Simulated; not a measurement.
Geometry relaxation of Si$_{2}$NH$_{5}$O$_{2}$ (part 2 of 3)

Continued. System: Si$_{2}$NH$_{5}$O$_{2}$. Method: RKS PBE0-D4/def2-TZVP. The geometry: PBE-D4/def2-SVP start.

Geometry of the input (Å):
```
O  -1.2497  -0.5057  -1.0820
Si 0.2993  -0.9972  -0.5635
O  0.1787  -2.3353  0.4866
N  0.5879  0.3570  0.5570
Si -0.1445  1.9161  0.6514
H  -1.4847  -0.8310  -1.9681
H  0.6294  -3.1134  0.1143
H  1.2781  0.1447  1.2906
H  0.8096  2.9843  1.1352
H  -0.8210  2.3297  -0.6188
```

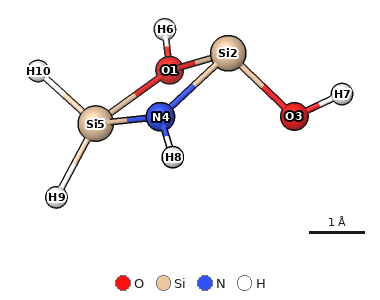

The geometry at step 18 of the log (ball-and-stick view, seen at a tilt; atoms are numbered from 1 in the order of the input).

Trajectory as extended XYZ, continued
```
10
Properties=species:S:1:pos:R:3:forces:R:3 step=2 energy=-21412.10638
O    -1.2313   -0.5039   -1.0784    0.4337  -0.2256  -0.0366
Si    0.3048   -0.9896   -0.5630   -0.4194  -0.1087   0.2875
O     0.1673   -2.3159    0.4767    0.1150   0.2569  -0.4337
N     0.5755    0.3493    0.5605   -0.1974   0.4941   0.0453
Si   -0.1201    1.9072    0.6270    0.3633  -0.5637  -0.1510
H    -1.4699   -0.8347   -1.9499    0.0044   0.0772   0.1750
H     0.6179   -3.0876    0.1186   -0.1001   0.1295   0.1208
H     1.2721    0.1474    1.2755   -0.1243   0.0374  -0.1223
H     0.8062    2.9644    1.1417   -0.1096  -0.0847  -0.0329
H    -0.8392    2.3123   -0.6058    0.0345  -0.0124   0.1481
10
Properties=species:S:1:pos:R:3:forces:R:3 step=3 energy=-21412.13355
O    -1.1951   -0.4892   -1.0875    0.0306  -0.0010   0.0218
Si    0.3164   -0.9905   -0.5737    0.0413  -0.0463  -0.0393
O     0.1422   -2.2797    0.4770   -0.0033   0.0363  -0.0356
N     0.6000    0.3544    0.5325   -0.0580  -0.0130   0.0496
Si   -0.1058    1.8721    0.6169    0.0102   0.0471  -0.0749
H    -1.4547   -0.8348   -1.9415   -0.0679   0.0068  -0.0506
H     0.5833   -3.0653    0.1525    0.0085  -0.0673   0.0417
H     1.2872    0.1525    1.2477    0.0784  -0.0391   0.0395
H     0.7809    2.9378    1.1488    0.0045   0.0554   0.0466
H    -0.8713    2.2918   -0.5698   -0.0443   0.0211   0.0012
10
Properties=species:S:1:pos:R:3:forces:R:3 step=5 energy=-21412.13982
O    -1.1756   -0.4819   -1.0997   -0.0621   0.0119  -0.0182
Si    0.3310   -1.0052   -0.5892    0.0846  -0.0448  -0.0965
O     0.1267   -2.2761    0.4778   -0.0098  -0.0512   0.0204
N     0.6080    0.3469    0.5263    0.0037   0.1471   0.0770
Si   -0.0858    1.8694    0.5973    0.0133  -0.0498  -0.0155
H    -1.4583   -0.8238   -1.9489   -0.0067   0.0142   0.0154
H     0.5693   -3.0761    0.1897   -0.0120   0.0142   0.0214
H     1.3133    0.1501    1.2284   -0.0132  -0.0022  -0.0090
H     0.7620    2.9494    1.1712   -0.0167  -0.0299  -0.0151
H    -0.9075    2.2963   -0.5500    0.0191  -0.0095   0.0202
10
Properties=species:S:1:pos:R:3:forces:R:3 step=6 energy=-21412.14244
O    -1.1565   -0.4666   -1.1057   -0.0733   0.0159  -0.0098
Si    0.3505   -1.0165   -0.6095    0.0502  -0.0330  -0.0621
O     0.1138   -2.2679    0.4789   -0.0026  -0.0601   0.0257
N     0.6242    0.3458    0.5160    0.0458   0.0473   0.0600
Si   -0.0755    1.8577    0.5814   -0.0064  -0.0119  -0.0273
H    -1.4666   -0.8033   -1.9476    0.0362   0.0057   0.0359
H     0.5530   -3.0820    0.2259   -0.0211   0.0741  -0.0057
H     1.3347    0.1519    1.2144   -0.0349   0.0080  -0.0248
H     0.7370    2.9456    1.1886   -0.0241  -0.0349  -0.0173
H    -0.9314    2.2844   -0.5394    0.0302  -0.0111   0.0254
10
Properties=species:S:1:pos:R:3:forces:R:3 step=7 energy=-21412.14375
O    -1.1534   -0.4542   -1.0799   -0.0735   0.0085  -0.0295
Si    0.3590   -1.0248   -0.6170    0.0176   0.0454   0.0366
O     0.1192   -2.2684    0.4818    0.0043  -0.0299   0.0071
N     0.6334    0.3426    0.5136    0.0000   0.0433   0.0076
Si   -0.0812    1.8470    0.5672    0.0599  -0.1025  -0.0685
H    -1.4666   -0.7663   -1.9291   -0.0058  -0.0107  -0.0169
H     0.5484   -3.0852    0.2222   -0.0076   0.0351  -0.0001
H     1.3357    0.1499    1.2181    0.0235   0.0148   0.0247
H     0.7132    2.9376    1.1881   -0.0253  -0.0047   0.0175
H    -0.9247    2.2707   -0.5620    0.0070   0.0007   0.0215
10
Properties=species:S:1:pos:R:3:forces:R:3 step=8 energy=-21412.14714
O    -1.1480   -0.4367   -1.0632   -0.0162   0.0145  -0.0031
Si    0.3725   -1.0365   -0.6362   -0.0388   0.0132   0.0273
O     0.1147   -2.2580    0.4889    0.0104   0.0083   0.0062
N     0.6600    0.3388    0.4999   -0.0083  -0.0173  -0.0285
Si   -0.0702    1.8267    0.5356    0.0450  -0.0150  -0.0286
H    -1.4794   -0.7307   -1.9121    0.0089  -0.0129  -0.0090
H     0.5345   -3.0839    0.2439   -0.0019   0.0263  -0.0135
H     1.3598    0.1507    1.2069    0.0410   0.0066   0.0448
H     0.6582    2.9240    1.2229   -0.0314  -0.0288   0.0033
H    -0.9192    2.2548   -0.5837   -0.0088   0.0052   0.0011
10
Properties=species:S:1:pos:R:3:forces:R:3 step=10 energy=-21412.13663 accepted=F
O    -1.1696   -0.4304   -1.0626    0.0656   0.0333   0.1165
Si    0.3498   -1.0497   -0.6417    0.2576   0.1396  -0.1945
O     0.1158   -2.2324    0.5194   -0.0653  -0.0677   0.1309
N     0.7088    0.3362    0.4784   -0.2543   0.0814  -0.0558
Si   -0.0444    1.8125    0.4954    0.0504  -0.1116   0.1316
H    -1.4844   -0.7423   -1.9139    0.0111   0.0543   0.0599
H     0.5166   -3.0563    0.2426   -0.0021  -0.1025   0.0348
H     1.4000    0.1605    1.2028   -0.0948  -0.0331  -0.1424
H     0.5955    2.8898    1.2862    0.0186   0.0272  -0.0359
H    -0.9051    2.2611   -0.6037    0.0133  -0.0209  -0.0450
10
Properties=species:S:1:pos:R:3:forces:R:3 step=11 energy=-21412.14942
O    -1.1497   -0.4234   -1.0505   -0.0102   0.0087  -0.0005
Si    0.3721   -1.0415   -0.6425    0.0152  -0.0365  -0.0305
O     0.1176   -2.2465    0.5017    0.0044  -0.0012   0.0088
N     0.6782    0.3343    0.4898    0.0394  -0.0498   0.0191
Si   -0.0625    1.8105    0.5127   -0.0332   0.0898  -0.0081
H    -1.4812   -0.7124   -1.9018   -0.0008   0.0072   0.0086
H     0.5249   -3.0755    0.2472   -0.0067  -0.0055   0.0018
H     1.3750    0.1520    1.2028    0.0043  -0.0025  -0.0044
H     0.6225    2.9043    1.2441   -0.0127  -0.0078   0.0088
H    -0.9138    2.2472   -0.6005    0.0002  -0.0024  -0.0036
10
Properties=species:S:1:pos:R:3:forces:R:3 step=12 energy=-21412.15223
O    -1.1449   -0.3975   -1.0174    0.0439  -0.0179  -0.0222
Si    0.3829   -1.0615   -0.6625   -0.0291  -0.0072   0.0031
O     0.1231   -2.2341    0.5201    0.0305   0.0089  -0.0353
N     0.7173    0.3274    0.4687   -0.0370   0.0508  -0.0094
Si   -0.0535    1.7860    0.4675    0.0583   0.0195   0.0839
H    -1.4923   -0.6595   -1.8724    0.0033   0.0249   0.0483
H     0.5015   -3.0761    0.2616   -0.0218   0.0020   0.0231
H     1.4084    0.1544    1.1894   -0.0060   0.0049  -0.0110
H     0.5398    2.8757    1.2908   -0.0500  -0.0884  -0.0663
H    -0.8991    2.2342   -0.6427    0.0079   0.0025  -0.0140
10
Properties=species:S:1:pos:R:3:forces:R:3 step=13 energy=-21412.15387
O    -1.1353   -0.3712   -0.9878    0.0449  -0.0374  -0.0709
Si    0.3951   -1.0757   -0.6816   -0.0750  -0.0011   0.0362
O     0.1296   -2.2191    0.5327    0.0623  -0.0236  -0.0715
N     0.7498    0.3241    0.4480    0.0491  -0.0606  -0.0013
Si   -0.0514    1.7572    0.4343    0.0326   0.2081   0.1530
H    -1.5071   -0.6098   -1.8409    0.0264   0.0382   0.0991
H     0.4792   -3.0761    0.2791   -0.0397   0.0484   0.0366
H     1.4367    0.1590    1.1742   -0.0072   0.0010  -0.0060
H     0.4638    2.8429    1.3288   -0.0994  -0.1990  -0.1625
H    -0.8773    2.2178   -0.6838    0.0060   0.0260  -0.0126
10
Properties=species:S:1:pos:R:3:forces:R:3 step=15 energy=-21412.18920
O    -1.1039   -0.2936   -0.8935   -0.1144   0.0170  -0.1583
Si    0.4185   -1.1047   -0.7145   -0.0313   0.0290   0.1184
O     0.1729   -2.1858    0.5625    0.1210  -0.3048  -0.1543
N     0.8417    0.3100    0.3846    0.1116   0.0926   0.1037
Si   -0.0822    1.6713    0.3543   -0.0173   0.0627  -0.0005
H    -1.5609   -0.4829   -1.7225    0.1111   0.1066   0.2516
H     0.4272   -3.0816    0.3097   -0.0996   0.2948   0.1002
H     1.5011    0.1652    1.1412   -0.0463   0.0232  -0.0748
H     0.2366    2.7163    1.4029   -0.1477  -0.3465  -0.3093
H    -0.7681    2.2347   -0.8218    0.1128   0.0255   0.1235
10
Properties=species:S:1:pos:R:3:forces:R:3 step=16 energy=-21412.29591
O    -1.0925   -0.2420   -0.8213   -0.1662   0.2811   0.0719
Si    0.4251   -1.1164   -0.7178    0.1751  -0.1439   0.0796
O     0.2001   -2.1767    0.5816    0.0999  -0.3092  -0.1900
N     0.9051    0.3083    0.3465    0.2723  -0.1166   0.1893
Si   -0.1072    1.5986    0.2891   -0.2985   0.1471  -0.1500
H    -1.5899   -0.3912   -1.6374    0.1248   0.1765   0.2729
H     0.3996   -3.0848    0.3179   -0.0988   0.3567   0.1264
H     1.5436    0.1852    1.1252   -0.0568   0.0135  -0.1639
H     0.0780    2.6040    1.4205   -0.2067  -0.4148  -0.3762
H    -0.6788    2.2640   -0.9014    0.1550   0.0097   0.1400
10
Properties=species:S:1:pos:R:3:forces:R:3 step=17 energy=-21412.54703
O    -1.0731   -0.1816   -0.7444   -0.2463   0.7520   0.4182
Si    0.4392   -1.1332   -0.7199    0.4360  -0.1557   0.1349
O     0.2232   -2.1689    0.5962    0.0464  -0.2845  -0.1516
N     0.9660    0.2996    0.3124    0.1644   0.0856   0.1542
Si   -0.1440    1.5213    0.2192   -0.2314  -0.5018  -0.4200
H    -1.6058   -0.2812   -1.5462    0.0921   0.2642   0.2331
H     0.3730   -3.0849    0.3317   -0.0843   0.2690   0.1179
H     1.5849    0.2001    1.1087   -0.0223   0.0239  -0.2195
H    -0.0768    2.4840    1.4025   -0.3207  -0.4585  -0.3324
H    -0.6034    2.2938   -0.9574    0.1661   0.0058   0.0653
10
Properties=species:S:1:pos:R:3:forces:R:3 step=18 energy=-21412.98467
O    -1.0643   -0.1070   -0.6704   -0.2526   0.9986   0.6973
Si    0.4648   -1.1405   -0.7097    0.6135  -0.2746   0.1235
O     0.2368   -2.1654    0.6089    0.0223  -0.1758  -0.1072
N     1.0229    0.3001    0.2833    0.3718  -0.1548   0.0821
Si   -0.1710    1.4318    0.1451   -0.5549  -0.3809  -0.5098
H    -1.6192   -0.1674   -1.4618    0.0898   0.3668   0.2383
H     0.3466   -3.0856    0.3451   -0.0851   0.1810   0.0880
H     1.6255    0.2249    1.0917    0.0233   0.0194  -0.2405
H    -0.2177    2.3541    1.3672   -0.4494  -0.5806  -0.3503
H    -0.5413    2.3042   -0.9963    0.2212   0.0009  -0.0214
10
Properties=species:S:1:pos:R:3:forces:R:3 step=20 energy=-21413.69118
O    -1.1310    0.0311   -0.5437   -0.2113   0.0295   0.1805
Si    0.5803   -1.1720   -0.6695    0.1612  -0.2199   0.0535
O     0.2766   -2.1821    0.6337    0.1653   0.0151  -0.0310
N     1.1087    0.2961    0.2335    0.0602   0.1444  -0.1775
Si   -0.1812    1.3546    0.0379   -0.4211   0.0492   0.2067
H    -1.6797    0.0273   -1.3363    0.0482   0.3367   0.1602
H     0.2999   -3.1051    0.3652   -0.0910   0.0356   0.0496
H     1.7054    0.2648    1.0432    0.0802   0.0378  -0.0436
H    -0.4990    2.1121    1.3182   -0.1706  -0.4130  -0.4737
H    -0.3969    2.3223   -1.0793    0.3789  -0.0154   0.0753
10
Properties=species:S:1:pos:R:3:forces:R:3 step=21 energy=-21413.85327
O    -1.1982    0.0704   -0.4948   -0.5288  -0.3147  -0.3346
Si    0.6307   -1.2061   -0.6585    0.2363   0.1006   0.0532
O     0.3478   -2.1878    0.6573    0.1068  -0.3502  -0.0234
N     1.1297    0.3064    0.1953    0.0720  -0.2896  -0.2020
Si   -0.2015    1.3180    0.0140   -0.0827   0.7612   0.3951
H    -1.7315    0.1272   -1.2932    0.0048   0.1421   0.0984
H     0.2669   -3.1134    0.3870   -0.0207   0.3037   0.1583
H     1.7390    0.3003    0.9969    0.0340   0.0027  -0.0130
H    -0.6496    1.9927    1.2842    0.0466  -0.1680  -0.3124
H    -0.2502    2.3413   -1.0854    0.1317  -0.1878   0.1804
10
Properties=species:S:1:pos:R:3:forces:R:3 step=22 energy=-21413.91147
O    -1.3087    0.1212   -0.5337   -0.0880   0.3007  -0.2007
Si    0.6550   -1.2355   -0.6447    0.0917  -0.6398  -0.0530
O     0.4882   -2.1964    0.7192   -0.0596  -0.4615  -0.3441
N     1.1233    0.2619    0.1496   -0.4573   0.6164   0.0975
Si   -0.2361    1.3012    0.0210    0.1913  -0.0696  -0.2645
H    -1.8150    0.2761   -1.3405    0.1543  -0.0095   0.2248
H     0.3024   -3.1180    0.4693    0.1314   0.4934   0.2258
H     1.7575    0.2567    0.9338   -0.0680   0.0153   0.0655
H    -0.7556    1.9194    1.2708    0.1787  -0.0362  -0.0018
H    -0.1279    2.3623   -1.0421   -0.0745  -0.2091   0.2505
10
Properties=species:S:1:pos:R:3:forces:R:3 step=23 energy=-21413.96393
O    -1.3540    0.1722   -0.5544   -0.1586   0.2322  -0.2595
Si    0.6650   -1.2820   -0.6383    0.1135  -0.1531   0.0615
O     0.5451   -2.2281    0.7323   -0.0357  -0.4183  -0.2201
N     1.0860    0.2460    0.1491   -0.1926   0.1499  -0.0318
Si   -0.2463    1.3029    0.0057    0.0222  -0.0622  -0.1977
H    -1.8516    0.3588   -1.3587    0.1279  -0.0243   0.2142
H     0.3668   -3.1529    0.5008    0.1141   0.3531   0.1877
H     1.7145    0.2529    0.9387   -0.0744  -0.0093   0.0677
H    -0.7386    1.9134    1.2670    0.1514   0.0235   0.0311
H    -0.1040    2.3660   -1.0393   -0.0678  -0.0915   0.1469
10
Properties=species:S:1:pos:R:3:forces:R:3 step=25 energy=-21414.13968
O    -1.5671    0.3995   -0.6515   -0.0164   0.2972  -0.2076
Si    0.6917   -1.4331   -0.5846   -0.0632   0.2476   0.0279
O     0.8151   -2.3586    0.7898    0.0990   0.0356   0.0521
N     0.9450    0.1448    0.1485    0.0164  -0.3098  -0.1561
Si   -0.3006    1.3058   -0.0655   -0.1830  -0.0998   0.0445
H    -2.0152    0.7034   -1.4491    0.1687  -0.0582   0.2865
H     0.6690   -3.2916    0.6215    0.1000  -0.1170   0.0246
H     1.5041    0.1678    0.9946   -0.2025   0.0211   0.0349
H    -0.6369    1.9247    1.2477    0.0421  -0.0014  -0.0782
H    -0.0220    2.3862   -1.0487    0.0390  -0.0153  -0.0286
10
Properties=species:S:1:pos:R:3:forces:R:3 step=26 energy=-21414.22044
O    -1.6418    0.5107   -0.6745   -0.1925   0.1654  -0.2553
Si    0.6418   -1.4829   -0.5658    0.0026  -0.2722   0.4002
O     0.9480   -2.4099    0.8080    0.0106   0.3811  -0.3675
N     0.8664    0.0889    0.1477   -0.0188  -0.0772   0.1366
Si   -0.3257    1.3155   -0.0889    0.1154  -0.0189   0.1180
H    -2.0574    0.8456   -1.4760    0.1264  -0.0670   0.2553
H     0.8489   -3.3533    0.6642    0.0864  -0.0511  -0.0387
H     1.3743    0.1020    1.0308   -0.2063   0.0134  -0.1209
H    -0.6028    1.9583    1.2289    0.0214  -0.0405  -0.1108
H     0.0313    2.3742   -1.0716    0.0549  -0.0331  -0.0169
10
Properties=species:S:1:pos:R:3:forces:R:3 step=27 energy=-21414.29460
O    -1.7201    0.6141   -0.6933    0.1798   0.2308   0.0228
Si    0.5618   -1.5465   -0.5218    0.0121  -0.1386   0.0675
O     1.0768   -2.4330    0.7975    0.0313  -0.0611  -0.0824
N     0.7774    0.0263    0.1699   -0.1354   0.1322   0.3073
Si   -0.3389    1.3226   -0.1096   -0.0587  -0.1681   0.0272
H    -2.1027    0.9707   -1.4979    0.0657  -0.0028   0.1086
H     1.0406   -3.3873    0.6762    0.0596   0.1603  -0.0224
H     1.2426    0.0380    1.0808   -0.1663   0.0041  -0.2924
H    -0.5654    2.0019    1.2009   -0.0110  -0.0619  -0.1355
H     0.1110    2.3423   -1.0997    0.0229  -0.0948  -0.0007
10
Properties=species:S:1:pos:R:3:forces:R:3 step=28 energy=-21414.34513
O    -1.7816    0.7380   -0.6934   -0.2870  -0.0402  -0.2102
Si    0.5039   -1.6129   -0.4803    0.1614  -0.1528   0.3146
O     1.1963   -2.4697    0.7906   -0.0915   0.0458  -0.2668
N     0.6636   -0.0330    0.2111   -0.1578   0.0303   0.2283
Si   -0.3640    1.3245   -0.1247    0.4181   0.0460   0.1803
H    -2.1252    1.1150   -1.5052    0.0229  -0.0334   0.0749
H     1.2323   -3.4253    0.6697   -0.0012   0.2529  -0.0439
H     1.1307   -0.0049    1.1192   -0.1011  -0.0146  -0.2519
H    -0.5599    2.0511    1.1634    0.0453  -0.0286  -0.1090
H     0.1872    2.2662   -1.1475   -0.0092  -0.1054   0.0838
10
Properties=species:S:1:pos:R:3:forces:R:3 step=29 energy=-21414.38211
O    -1.8492    0.8333   -0.6942    0.0202   0.0328   0.0476
Si    0.4598   -1.6667   -0.4480    0.0321   0.1968   0.2798
O     1.2915   -2.4510    0.7698   -0.0492   0.0177  -0.1372
N     0.5003   -0.1071    0.2997   -0.1773   0.0013  -0.2740
Si   -0.3855    1.3118   -0.1110    0.0089   0.0085  -0.1273
H    -2.1342    1.2007   -1.5312    0.0198   0.0184   0.0243
H     1.3946   -3.3884    0.6048    0.0865  -0.1515   0.0242
H     1.0272   -0.0426    1.1583    0.1092  -0.0978   0.2247
H    -0.5036    2.1379    1.1212   -0.0379  -0.0532  -0.0373
H     0.2822    2.1211   -1.1666   -0.0123   0.0272  -0.0246
10
Properties=species:S:1:pos:R:3:forces:R:3 step=31 energy=-21414.39675
O    -1.8510    0.8470   -0.7276   -0.0040   0.0330   0.0186
Si    0.4540   -1.6788   -0.4124    0.0223   0.0093   0.0111
O     1.3503   -2.4652    0.7534   -0.0085   0.0059  -0.0072
N     0.4245   -0.1365    0.3590    0.0078  -0.0507  -0.0025
Si   -0.3826    1.2995   -0.1414    0.0244  -0.0030  -0.0279
H    -2.1937    1.3477   -1.4682   -0.0130  -0.0055  -0.0214
H     1.5226   -3.3893    0.5617    0.0014  -0.0041   0.0023
H     0.9062   -0.0877    1.2506    0.0001  -0.0018   0.0074
H    -0.4875    2.1822    1.0481   -0.0095   0.0183   0.0147
H     0.3403    2.0302   -1.2202   -0.0209  -0.0016   0.0049
10
Properties=species:S:1:pos:R:3:forces:R:3 step=32 energy=-21414.39890
O    -1.8649    0.8680   -0.6946   -0.0012   0.0330   0.0113
Si    0.5068   -1.6537   -0.4388    0.0013  -0.0116  -0.0238
O     1.3409   -2.4701    0.7504   -0.0030  -0.0069   0.0147
N     0.4233   -0.1345    0.3699    0.0227   0.0159   0.0331
Si   -0.3786    1.3040   -0.1384   -0.0385  -0.0441  -0.0437
H    -2.1864    1.3218   -1.4742   -0.0039  -0.0022  -0.0017
H     1.5192   -3.3910    0.5488    0.0077   0.0056  -0.0036
H     0.8574   -0.1056    1.2868   -0.0097   0.0101  -0.0022
H    -0.4630    2.2059    1.0388    0.0155  -0.0057   0.0059
H     0.3285    2.0042   -1.2459    0.0092   0.0058   0.0101
10
Properties=species:S:1:pos:R:3:forces:R:3 step=33 energy=-21414.38663 accepted=F
O    -1.9144    0.9375   -0.6173   -0.0281   0.3305  -0.5756
Si    0.6464   -1.5980   -0.5029    0.1105   0.1307   0.5510
O     1.3187   -2.4859    0.7532   -0.0800  -0.0705  -0.3492
N     0.3955   -0.1405    0.4055    0.2219  -0.1299   0.3053
Si   -0.3747    1.3069   -0.1434   -0.1257  -0.0808   0.0426
H    -2.1877    1.2958   -1.4772    0.1608  -0.2386   0.5963
H     1.5588   -3.3871    0.5101   -0.0398   0.1933   0.0592
H     0.6994   -0.1581    1.3892   -0.2106  -0.0011  -0.6288
H    -0.3787    2.2603    1.0011    0.0145  -0.0677  -0.0780
H     0.3199    1.9181   -1.3155   -0.0235  -0.0659   0.0773
```

The PBE0-D4/def2-TZVP relaxation behind this (10 atoms in its input) took 2.8 min of wall time on 4 threads of Intel Xeon Platinum 8259CL. Launch command: `dft run in.yaml --threads 4 --pin off --events-out ev --progress --plain --max-ram 10444MiB`. The host was shared with other jobs. The program was a development build.
